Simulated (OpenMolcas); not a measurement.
Run report: C2HF2, single-point calculation

- system: C2HF2, multiplicity 2
- method: NEVPT2/aug-cc-pVDZ (OpenMolcas 26.06)

A bond length was changed on purpose from its optimised value.

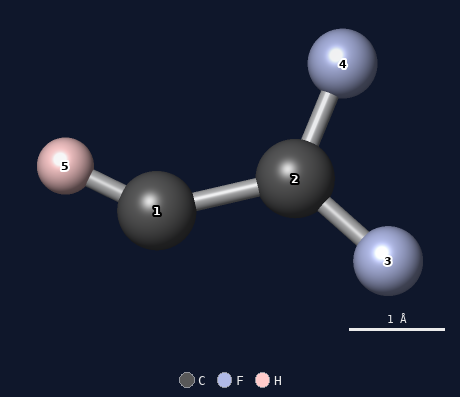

The input geometry (ball-and-stick view, seen on its broad side; atoms are numbered from 1 in the order of the input).

### Key numbers

```json
{"quantity": "outcome", "value": "converged"}
{"quantity": "total energy", "value": "−275.735333 hartree"}
{"quantity": "basis functions", "value": "101"}
{"quantity": "hardware", "value": "1 thread of Intel Xeon (Granite Rapids), 64 GiB of memory available, shared host"}
{"quantity": "wall time", "value": "7.2 s"}
{"quantity": "peak memory", "value": "0.57 GiB"}
```

### The input
```
&GATEWAY
 BasLib=$CurrDir
 Coord
 5
 bohr
 C     -0.10765770     2.08724597    -0.06769944
 C      0.30915919    -0.69182873     0.23545988
 F      1.97249613    -1.72286331     1.76216961
 F     -0.93087909    -2.48158835    -0.98322450
 H     -1.25736707     3.39455850    -1.10421422
 Basis=aug-cc-pVDZ
 Group=NoSym

&SEWARD

&RASSCF
 FileOrb=$CurrDir/step2.RasOrb
 Spin=2
 Nactel=3 0 0
 Inactive=14
 Ras2=3
 OrbListing=Nothing
 OrbAppear=Compact

&CASPT2
 SC-NEVPT2
 Frozen=4
```

Run as:
```bash
export MOLCAS_MEM=1860
pymolcas step5.inp > step5.log
```

### Output
```
--- Start Module: gateway ---

                                              &GATEWAY

                       available to each process: 1.9 GB of memory, 1 thread

 Basis Set     1 Label: C.AUG-CC-PVDZ
 Basis set is read from library:.
 basistype.tbl is not found

 Basis Set     2 Label: F.AUG-CC-PVDZ
 Basis set is read from library:.
 basistype.tbl is not found

 Basis Set     3 Label: H.AUG-CC-PVDZ
 Basis set is read from library:.
 basistype.tbl is not found

++    Symmetry information:
      ---------------------

                    Character Table for C1

                             E
                    a        1  x, y, xy, Rz, z, xz, Ry, yz, Rx, I
--

++    Basis set information:
      ----------------------

      Basis set label: C.AUG-CC-PVDZ.........

      Electronic valence basis set:
      ------------------
      Associated Effective Charge   6.000000 au
      Associated Actual Charge      6.000000 au
      Nuclear Model: Point charge

      Shell  nPrim  nBasis  Cartesian Spherical Contaminant
         s      10       4        X
         p       5       3        X
         d       2       2                 X

      Basis set label: F.AUG-CC-PVDZ.........

      Electronic valence basis set:
      ------------------
      Associated Effective Charge   9.000000 au
      Associated Actual Charge      9.000000 au
      Nuclear Model: Point charge

      Shell  nPrim  nBasis  Cartesian Spherical Contaminant
         s      10       4        X
         p       5       3        X
         d       2       2                 X

      Basis set label: H.AUG-CC-PVDZ.........

      Electronic valence basis set:
      ------------------
      Associated Effective Charge   1.000000 au
      Associated Actual Charge      1.000000 au
      Nuclear Model: Point charge

      Shell  nPrim  nBasis  Cartesian Spherical Contaminant
         s       5       3        X
         p       2       2        X
--

++    Molecular structure info:
      -------------------------

                    ************************************************
                    **** Cartesian Coordinates / bohr, angstrom ****
                    ************************************************

     Center  Label                x              y              z                     x              y              z
        1      C1              -0.107658       2.087246      -0.067699             -0.056970       1.104523      -0.035825
        2      C2               0.309159      -0.691829       0.235460              0.163600      -0.366100       0.124600
        3      F3               1.972496      -1.722863       1.762170              1.043800      -0.911700       0.932500
        4      F4              -0.930879      -2.481588      -0.983224             -0.492600      -1.313200      -0.520300
        5      H5              -1.257367       3.394559      -1.104214             -0.665370       1.796323      -0.584325

                    ***************************************
                    *    InterNuclear Distances / bohr    *
                    ***************************************

               1 C1            2 C2            3 F3            4 F4            5 H5
    1 C1       0.000000
    2 C2       2.826464        0.000000
    3 F3       4.710880        2.482048        0.000000
    4 F4       4.731821        2.495221        4.067240        0.000000
    5 H5       2.026144        4.576821        6.695982        5.886453        0.000000

                    *******************************************
                    *    InterNuclear Distances / angstrom    *
                    *******************************************

               1 C1            2 C2            3 F3            4 F4            5 H5
    1 C1       0.000000
    2 C2       1.495700        0.000000
    3 F3       2.492891        1.313443        0.000000
    4 F4       2.503972        1.320414        2.152291        0.000000
    5 H5       1.072189        2.421949        3.543361        3.114977        0.000000

                    **************************************
                    *    Valence Bond Angles / degree    *
                    **************************************
                          Atom centers                 Phi
                      2 C2       1 C1       5 H5       140.62
                      1 C1       2 C2       3 F3       124.98
                      1 C1       2 C2       4 F4       125.42
                      3 F3       2 C2       4 F4       109.60

           ***************************************************************
           *              Valence Dihedral Angles / degree               *
           ***************************************************************
                    Atom centers                       Phi1     Phi2     Theta
           3 F3       2 C2       1 C1       5 H5        124.98   140.62  -180.00
           4 F4       2 C2       1 C1       5 H5        125.42   140.62    -0.00
--

            Nuclear Potential Energy            106.06977456 au

--- Stop Module: gateway /rc=_RC_ALL_IS_WELL_ ---

--- Start Module: seward ---

                                              &SEWARD

                       available to each process: 1.9 GB of memory, 1 thread

               SEWARD will generate:
                  Multipole Moment integrals up to order  2
                  Kinetic Energy integrals
                  Nuclear Attraction integrals (point charge)
                  One-Electron Hamiltonian integrals
                  Velocity integrals
                  Orbital angular momentum around (  0.3324  -0.9477   0.2492 )
                  Velocity quadrupole around (  0.3324  -0.9477   0.2492 )
                  Two-Electron Repulsion integrals

                   Integrals are discarded if absolute value <: 1.00E-14
                   Integral cutoff threshold is set to       <: 1.00E-16

            Nuclear Potential Energy            106.06977456 au

      Basis set specifications :
      Symmetry species         a
      Basis functions          101

--- Stop Module: seward /rc=_RC_ALL_IS_WELL_ ---
--- Module seward spent 2 seconds ---

--- Start Module: rasscf ---

                                              &RASSCF

                       available to each process: 1.9 GB of memory, 1 thread

      Header of the ONEINT file:
      --------------------------

      OrdInt status: non-squared

      Cartesian coordinates in angstrom:
      -----------------------------------------------------
      No.  Label        X            Y            Z
      -----------------------------------------------------
       1   C1        -0.05697000   1.10452300  -0.03582500
       2   C2         0.16360000  -0.36610000   0.12460000
       3   F3         1.04380000  -0.91170000   0.93250000
       4   F4        -0.49260000  -1.31320000  -0.52030000
       5   H5        -0.66537000   1.79632300  -0.58432500
      -----------------------------------------------------
      Nuclear repulsion energy =  106.06977456

++    Wave function specifications:
      -----------------------------

      Number of closed shell electrons          28
      Number of electrons in active shells       3
      Max number of holes in RAS1 space          0
      Max nr of electrons in RAS3 space          0
      Number of inactive orbitals               14
      Number of active orbitals                  3
      Number of secondary orbitals              84
      Spin quantum number                      0.5
      State symmetry                             1
--

++    Orbital specifications:
      -----------------------

      Symmetry species                           1
                                                 a
      Frozen orbitals                            0
      Inactive orbitals                         14
      Active orbitals                            3
      RAS1 orbitals                              0
      RAS2 orbitals                              3
      RAS3 orbitals                              0
      Secondary orbitals                        84
      Deleted orbitals                           0
      Number of basis functions                101
--

++    CI expansion specifications:
      ----------------------------

      Number of CSFs                             8
      Number of determinants                     9
      Number of root(s) required                 1
      Root chosen for geometry opt.              1
      CI root used                               1

      highest root included in the CI            1
      max. size of the explicit Hamiltonian      8
--

++    Optimization specifications:
      ----------------------------

      RASSCF algorithm: Conventional
      Maximum number of macro iterations       200
      Maximum number of SX iterations          100
      Threshold for RASSCF energy            1.000E-08
      Threshold for max MO rotation          1.000E-01
      Threshold for max BLB element          1.000E-04
      Level shift parameter                  5.000E-01
      Make Quasi-Newton update
--

      The MO-coefficients are taken from the file:
      step2.RasOrb
      Title: RASSCF average (pseudo-natural) orbitals

      Total molecular charge    0.00

      ************************************************************************************************************************
      *                                            Wave function control section                                             *
      ************************************************************************************************************************

                                         RASSCF iterations: Energy and convergence statistics
                                         ----------------------------------------------------

          iter iter root      energy       change     param      element    value   shift minimum  type update hh:mm:ss
 Nr of preliminary CI iterations:   1
        1   1    3    1  -275.11626825    0.00E+00  -5.45E-06   14  40 1 -4.15E-06   0.28   0.00    SX    NO    0:00:00
        2   1    3    1  -275.11626825   -2.38E-10   4.11E-06   11  17 1  2.69E-06   0.28   0.00    SX    NO    0:00:00
        3   1    3    1  -275.11626825   -6.64E-11  -2.71E-06   14  40 1 -1.39E-06   0.28   0.00    SX    NO    0:00:00
        4   1    3    1  -275.11626825   -3.27E-11  -1.92E-06   11  17 1  8.62E-07   0.28   0.00    SX    NO    0:00:00
      Convergence after  4 iterations
        5   1    3    1  -275.11626825   -1.32E-11  -1.92E-06   14  40 1 -5.39E-07   0.28   0.00    SX    NO    0:00:00

      ************************************************************************************************************************
                                                      Wave function printout:
                       occupation of active orbitals, and spin coupling of open shells (u,d: Spin up or down)
      ************************************************************************************************************************

      Note: transformation to natural orbitals
      has been made, which may change the order of the CSFs.

      printout of CI-coefficients larger than  0.05 for root  1
      energy=    -275.116268
      conf/sym  111     Coeff  Weight
             1  2u0  -0.95415 0.91041
             4  udu   0.13127 0.01723
             6  uud   0.07579 0.00574
             8  0u2  -0.25810 0.06662

      Natural orbitals and occupation numbers for root  1
      sym 1:   1.843790   1.000000   0.156210

      ************************************************************************************************************************
      *                                                    Final results                                                     *
      ************************************************************************************************************************

++    Final optimization conditions:
      ------------------------------

      Average CI energy                            -275.11626825
      RASSCF energy for state  1                   -275.11626825
      Super-CI energy                                -0.00000000
      RASSCF energy change                           -0.00000000
      Max change in MO coefficients               2.244E-06
      Max non-diagonal density matrix element    -1.925E-06
      Maximum BLB matrix element                 -5.386E-07
      (orbital pair  14,  40 in symmetry   1)
      Norm of electronic gradient            2.651E-06
--

      Final state energy(ies):
      ------------------------

::    RASSCF root number  1 Total energy:   -275.11626825
      Von Neumann Entropy (Root   1) =  0.89547

      Mulliken population analysis for root number:  1
      -----------------------------------------------

++    Molecular charges:
      ------------------

      Mulliken charges per centre
      ---------------------------

                C1      C2      F3      F4      H5
      Total    5.9269  4.8206  9.5138  9.5443  1.1943

      N-E      0.0731  1.1794 -0.5138 -0.5443 -0.1943

      Total electronic charge=   31.000000

      Total            charge=   -0.000000
--

      Expectation values of various properties for root number:  1
      -----------------------------------------------------------

++    Molecular properties:
      ---------------------

      Charge (e):
                      =   -0.0000
      Dipole Moment (debye):
      Origin of the operator (angstrom)=    0.1759   -0.5015    0.1319
                   X= -6.2466E-01               Y=  1.4592E+00               Z= -5.3959E-01           Total=  1.6765E+00
      Quadrupole Moment (debye*angstrom):
      Origin of the operator (angstrom)=    0.1759   -0.5015    0.1319
                  XX= -2.2168E+01              XY= -1.7510E+00              XZ= -5.4688E-02              YY= -1.9644E+01
                  YZ= -1.5618E+00              ZZ= -2.2269E+01
      In traceless form (debye*angstrom)
                  XX= -1.2117E+00              XY= -2.6266E+00              XZ= -8.2032E-02              YY=  2.5748E+00
                  YZ= -2.3427E+00              ZZ= -1.3631E+00
--

      Mulliken spin population analysis for root number:  1
      ---------------------------------------------------

++    Molecular charges:
      ------------------

      Mulliken spin population per centre
      ---------------------------

                C1      C2      F3      F4      H5
      Total    1.1399 -0.1583 -0.0049  0.0053  0.0180

      Total electronic spin=    1.000000
--

      Average orbitals are written to the RASORB file
      Natural orbitals for root   1 are written to the RASORB.1 file
      Spin density orbitals for root   1 are written to the SPDORB.1 file

--- Stop Module: rasscf /rc=_RC_ALL_IS_WELL_ ---
--- Module rasscf spent 3 seconds ---

--- Start Module: caspt2 ---

                                              &CASPT2

                       available to each process: 1.9 GB of memory, 1 thread

 ###############################################################################
 ###    WARNING: User changed nr of frozen orbitals.                         ###
 ###############################################################################

++    Wave function specifications:
      -----------------------------

      Number of closed shell electrons          20
      Number of electrons in active shells       3
      Max number of holes in RAS1 space          0
      Max number of electrons in RAS3 space      0
      Number of inactive orbitals               10
      Number of active orbitals                  3
      Number of secondary orbitals              84
      Spin quantum number                      0.5
      State symmetry                             1
      Number of CSFs                             8
      Number of CASSCF root(s) available         1
      NEVPT2 state passed to geometry opt.       1
      A file JOBMIX will be created
      This is a CASSCF or RASSCF reference function
--

++    Orbital specifications:
      -----------------------

      Symmetry species                           1
                                                 a
      Frozen orbitals                            4
      Inactive orbitals                         10
      Active orbitals                            3
      Secondary orbitals                        84
      Deleted orbitals                           0
      Number of basis functions                101
--

++    NEVPT2 specifications:
      ----------------------

      Type of calculation                        SS-NEVPT2
      Internal contraction for energies          partially and strongly contracted
                                                 (PC-NEVPT2 and SC-NEVPT2)
      Denominator threshold for SC-NEVPT2        1.00E-09
      Fock operator                              state-specific
      0th-order Hamiltonian                      DYALL
      IPEA shift                                 0.00
      Real shift                                 0.00
      Imaginary shift                            0.00
      The input orbitals will be transformed to quasi-canonical
--

--------------------------------------------------------------------------------
 Estimated memory requirements:
  POLY3 :                   250248
  RHS:                      483024
  SIGMA :                   678400
  PRPCTL:                        0
 Available workspace:    232481622

++ NEVPT2 computation for group   1

********************************************************************************
 Multi-State initialization phase begins for group   1
--------------------------------------------------------------------------------
********************************************************************************
 Compute H0 matrices for state    1
--------------------------------------------------------------------------------
--------------------------------------------------------------------------------
 H0 matrices have been computed.

********************************************************************************
  NEVPT2 EQUATION SOLUTION
--------------------------------------------------------------------------------

  Total nr of NEVPT2 parameters:
   Before reduction:      640101
   After  reduction:      625854

 Variance of |WF0>:       3.0813168858
-----------------------------------------------------------------------------------------------------------------------------

  FINAL PC-NEVPT2 RESULT:

      Reference energy:        -275.1162682534
      E2 (Non-variational):      -0.6194415783
      E2 (Variational):          -0.6194415783
      Total energy:            -275.7357098317
      Residual norm:              0.0000000000
      Reference weight:           0.85983

      Contributions to the PC-NEVPT2 correlation energy
      Active & Virtual Only:         -0.0135172717
      One Inactive Excited:          -0.0990359013
      Two Inactive Excited:          -0.5068884053

  FINAL SC-NEVPT2 RESULT:

      Reference energy:        -275.1162682534
      E2 (Non-variational):      -0.6190651589
      E2 (Variational):          -0.6190651589
      Total energy:            -275.7353334123
      Residual norm:              0.0000000000
      Reference weight:           0.86039

      Contributions to the SC-NEVPT2 correlation energy
      Active & Virtual only:         -0.0134092381
      One Inactive Excited:          -0.0987764377
      Two Inactive Excited:          -0.5068794832

   (Skip denominator check etc. with SC-NEVPT2 wavefunction)

   (Skipping property calculation,
    use PROP keyword to activate)
--

  Total SC-NEVPT2 energies:
::    SC-NEVPT2 Root  1     Total energy:   -275.73533341

  A NEW JOBIPH FILE NAMED 'JOBMIX' IS PREPARED.
********************************************************************************
--- Stop Module: caspt2 /rc=_RC_ALL_IS_WELL_ ---
--- Module caspt2 spent 1 second ---

.##################.
.# Happy landing! #.
.##################.

    Timing: Wall=6.91 User=5.52 System=1.38
```
